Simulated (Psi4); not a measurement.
**Run report: SnH₂Cl, field calculation**

SnH₂Cl, multiplicity 2, SMILES [Cl][SnH2], computed with HF/LANL2DZ, ROHF, core potentials LANL2DZ, in an applied electric field (Psi4 1.11).

The geometry comes from this level: PBE0-D4/def2-TZVP.

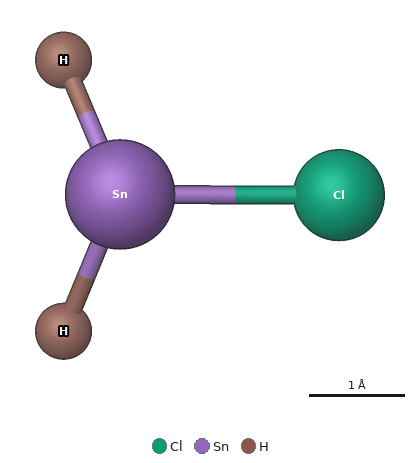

**Figure 1.** The structure (ball-and-stick view, seen on its broad side). Sticks mark near contacts. Bond lengths as drawn: Cl–Sn 2.34 Å and H–Sn 1.72 Å.

Input file (clh2sn.py):
```python
import psi4

psi4.set_memory('1600 MB')
psi4.set_num_threads(1)
psi4.set_output_file('run.log', False)

geom = psi4.geometry("""
0 2
Cl
Sn 1 2.342808
H 2 1.723165 1 104.99722
H 2 1.723117 3 111.86929 1 113.3375
symmetry c1
no_reorient
no_com
""")

psi4.set_options({
    'basis': 'LANL2DZ',
    'reference': 'rohf',
    'scf_type': 'pk',
    'perturb_h': True,
    'perturb_with': 'dipole',
    'perturb_dipole': [0.02, 0.0, 0.0],
})

result, w = psi4.energy("scf", molecule=geom, return_wfn=True)
print(f'total energy {result:.8f} hartree = {result * 27.211386:.5f} eV')
```

Launch command:
```bash
python clh2sn.py
```

What the program printed:
```
h
    h
    h

    -----------------------------------------------------------------------

    Memory:     1.5 GiB
    Threads:    1
                ecpint, einsums, f̶o̶r̶t̶e̶, gauxc, gcp, g̶d̶m̶a̶, geometric, g̶p̶u̶_̶d̶f̶c̶c̶,
                i̶n̶t̶e̶g̶r̶a̶t̶o̶r̶x̶x̶, i̶p̶i̶, libefp, m̶d̶i̶, m̶p̶2̶d̶, m̶r̶c̶c̶, ooo,
                o̶p̶e̶n̶f̶e̶r̶m̶i̶o̶n̶p̶s̶i̶4̶, pcmsolver, p̶s̶i̶4̶f̶o̶c̶k̶c̶i̶, p̶s̶i̶x̶a̶s̶,
                p̶y̶e̶i̶n̶s̶u̶m̶s̶, r̶e̶s̶p̶, s̶i̶m̶i̶n̶t̶, s̶n̶s̶m̶p̶2̶,
                v̶2̶r̶d̶m̶_̶c̶a̶s̶s̶c̶f̶

   => Loading Basis Set <=

    Name: LANL2DZ
    Role: ORBITAL
    Keyword: BASIS

    !!!  WARNING: ECP capability is in beta. Please check occupations closely.  !!!

         ---------------------------------------------------------
                                   SCF
                             ROHF Reference
                        1 Threads,   1525 MiB Core
         ---------------------------------------------------------

  ==> Geometry <==

    Molecular point group: c1
    Full point group: C1

    Geometry (in Angstrom), charge = 0, multiplicity = 2:

       Center              X                  Y                   Z               Mass
    ------------   -----------------  -----------------  -----------------  -----------------
         CL           0.009432132468     0.005656638400    -1.826342258196    34.968852682000
         SN           0.009432132468     0.005656638400     0.516465741804   119.902201630000
         H            0.009432132468    -1.658814575500     0.962372901785     1.007825032230
         H           -1.458854654198     0.789566913550     0.962280488426     1.007825032230

  Running in c1 symmetry.

  Rotational constants: A =      3.03920  B =      0.11094  C =      0.10903 [cm^-1]
  Rotational constants: A =  91113.01228  B =   3326.03012  C =   3268.64760 [MHz]
  Nuclear repulsion =   11.196943748348685

  Charge       = 0
  Multiplicity = 2
  Electrons    = 13
  Nalpha       = 7
  Nbeta        = 6

  ==> Algorithm <==

  SCF Algorithm Type is PK.
  DIIS enabled.
  MOM disabled.
  Fractional occupation disabled.
  Guess Type is SAD.
  Energy threshold   = 1.00e-06
  Density threshold  = 1.00e-06
  Integral threshold = 1.00e-12

  ==> Primary Basis <==

  Basis Set: LANL2DZ
    Blend: LANL2DZ
    Number of shells: 12
    Number of basis functions: 20
    Number of Cartesian functions: 20
    Spherical Harmonics?: false
    Max angular momentum: 1

  Core potential: LANL2DZ
    Number of shells: 7
    Number of ECP primitives: 36
    Number of ECP core electrons: 56
    Max angular momentum: 3

  ==> Integral Setup <==

  Using in-core PK algorithm.
   Calculation information:
      Number of atoms:                   4
      Number of AO shells:              12
      Number of primitives:             20
      Number of atomic orbitals:        20
      Number of basis functions:        20

      Integral cutoff                 1.00e-12
      Number of threads:                 1

  Performing in-core PK
  Using 44310 doubles for integral storage.
  We computed 3081 shell quartets total.
  Whereas there are 3081 unique shell quartets.

  ==> DiskJK: Disk-Based J/K Matrices <==

    J tasked:                  Yes
    K tasked:                  Yes
    wK tasked:                  No
    Memory [MiB]:             1144
    Schwarz Cutoff:          1E-12

  Perturbing V by 0.020000 mu(x).
  Minimum eigenvalue in the overlap matrix is 6.9823980395E-02.
  Reciprocal condition number of the overlap matrix is 2.3807982202E-02.
    Using symmetric orthogonalization.

  ==> Pre-Iterations <==

  SCF Guess: Superposition of Atomic Densities via on-the-fly atomic UHF (no occupation information).

   -------------------------
    Irrep   Nso     Nmo
   -------------------------
     A         20      20
   -------------------------
    Total      20      20
   -------------------------

  ==> Iterations <==

                        Total Energy        Delta E     RMS |[F,P]|

   @ROHF iter SAD:   -17.10318226378740   -1.71032e+01   0.00000e+00
   @ROHF iter   1:   -19.04908589894946   -1.94590e+00   9.67817e-03 DIIS
   @ROHF iter   2:   -19.09946171836483   -5.03758e-02   3.75321e-03 DIIS
   @ROHF iter   3:   -19.10816941425564   -8.70770e-03   7.91333e-04 DIIS
   @ROHF iter   4:   -19.10893546011184   -7.66046e-04   1.28487e-04 DIIS
   @ROHF iter   5:   -19.10896414797988   -2.86879e-05   3.08736e-05 DIIS
   @ROHF iter   6:   -19.10896578424031   -1.63626e-06   5.10688e-06 DIIS
   @ROHF iter   7:   -19.10896582125716   -3.70168e-08   7.37788e-07 DIIS
  Energy and wave function converged.

  ==> Post-Iterations <==

    Orbital Energies [Eh]
    ---------------------

    Doubly Occupied:

       1A     -1.045628     2A     -0.649091     3A     -0.483647
       4A     -0.466235     5A     -0.448349     6A     -0.423781

    Singly Occupied:

       7A     -0.189478

    Virtual:

       8A      0.072252     9A      0.139948    10A      0.173218
      11A      0.316338    12A      0.322787    13A      0.344450
      14A      0.943872    15A      0.952757    16A      0.999129
      17A      1.184424    18A      1.261089    19A      6.074725
      20A     12.250178

    Final Occupation by Irrep:
              A
    DOCC [     6 ]
    SOCC [     1 ]
    NA   [     7 ]
    NB   [     6 ]

  @ROHF Final Energy:   -19.10896582125716

   => Energetics <=

    Nuclear Repulsion Energy =             11.1969437483486853
    One-Electron Energy =                 -53.2209022746732501
    Two-Electron Energy =                  22.9149927050674052
    Total Energy =                        -19.1089658212571578

Computation Completed

Properties will be evaluated at   0.000000,   0.000000,   0.000000 [a0]

Properties computed using the SCF density matrix

 Multipole Moments:

 ------------------------------------------------------------------------------------
     Multipole            Electronic (a.u.)      Nuclear  (a.u.)        Total (a.u.)
 ------------------------------------------------------------------------------------

 L = 1.  Multiply by 2.5417464519 to convert [e a0] to [Debye]
 Dipole X            :          2.3806677           -2.5429460           -0.1622782
 Dipole Y            :          1.8165105           -1.5250555            0.2914550
 Dipole Z            :         18.3084942          -16.6180237            1.6904705
 Magnitude           :                                                    1.7230701

 ------------------------------------------------------------------------------------

	total time  =          0 seconds =       0.00 minutes
```

Standard output:
```
total energy -19.10896582 hartree = -519.98145 eV
```

Results in brief:

- outcome: converged
- total energy: −19.108966 hartree
- basis functions: 20
- dipole moment: 4.38 D
- hardware: 1 thread of INTEL XEON PLATINUM @ 2.30GHz (Emerald Rapids), 24 GiB of memory available, shared host
- wall time: 0.92 s
- peak memory: 0.15 GiB
